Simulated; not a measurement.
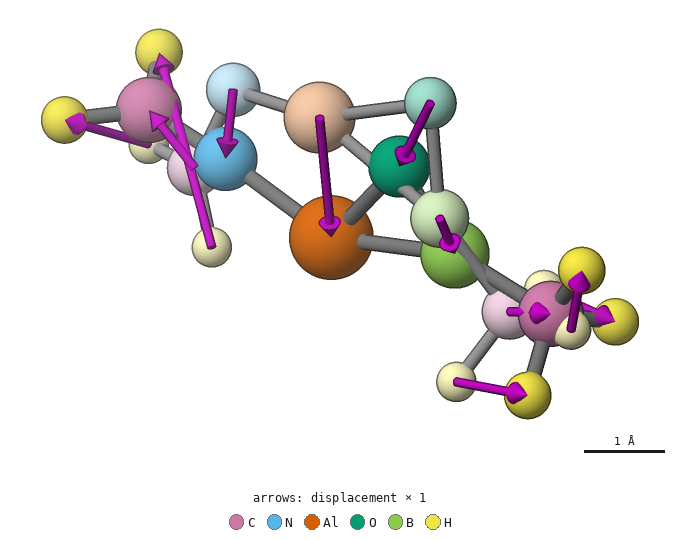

This is a relaxation of C$_{2}$H$_{5}$AlBNO (coarse preliminary run). The starting structure is drawn faded, the final one solid; purple arrows show the displacements, at their true length. The two geometries are superimposed by the best rigid fit.

A ball-and-stick model, seen from a free direction.

The start comes from a force field.

Level of theory: RKS PBE-D4/def2-SVP.

Input file:
```yaml
crystal:
  periodic: [false, false, false]
  atoms:
    - {symbol: C, position_ang: [-2.457000, -0.195700, 1.314200]}
    - {symbol: N, position_ang: [-1.829700, 0.919800, 1.483400]}
    - {symbol: Al, position_ang: [0.011900, 1.010200, 1.130600]}
    - {symbol: O, position_ang: [1.629400, 1.688900, 0.535100]}
    - {symbol: B, position_ang: [1.542400, 0.341900, -0.166400]}
    - {symbol: C, position_ang: [1.657600, -0.498400, -1.473000]}
    - {symbol: H, position_ang: [-2.008500, -1.059900, 0.946900]}
    - {symbol: H, position_ang: [-3.531200, -0.136300, 1.502700]}
    - {symbol: H, position_ang: [1.441800, -1.559400, -1.197500]}
    - {symbol: H, position_ang: [2.688400, -0.427300, -1.855000]}
    - {symbol: H, position_ang: [0.920300, -0.140700, -2.200400]}
basis:
  gaussian: {orbitals: def2-SVP}
hamiltonian: {xc: pbe, dispersion: d4}
relax: {f_tol: 0.03, max_steps: 200}
```

Command:
```bash
dft run in.yaml --threads 4 --pin off --events-out ev --progress --plain --max-ram 10444MiB
```

**Which element moves most?**

Hydrogen: up to 2.80 Å, against 1.92 Å for aluminium.

**What did the optimiser do to the structure, and how much energy did it gain?**

The largest move after the best rigid fit is that of H7, 2.80 Å. By element the largest moves are H 2.80 Å, Al 1.92 Å, O 1.26 Å, C 0.94 Å, N 0.92 Å, B 0.74 Å. Among the contacts that change: O4–B5 1.521 → 1.309 Å, N2–Al3 1.877 → 1.765 Å, Al3–O4 1.852 → 1.935 Å, C1–H7 1.041 → 1.122 Å. Bond angles that change, for instance: C1–N2–Al3 119.6° → 174.0°, N2–Al3–O4 159.2° → 109.6°, Al3–B5–C6 137.6° → 153.2°. After 28 accepted moves (34 points after the start) the energy has fallen by 2.318 eV. The largest force component goes from 3.8 to 0.028 eV/Å. The line search rejected the trial steps at points 11, 18, 20, 27, 29, 33 of the run, counted from 0. The forces were under the threshold at step 30 (counted from 0), but the run went on from there. Cost: 49 s on 4 threads of Arm Neoverse V2, with other jobs on the host.
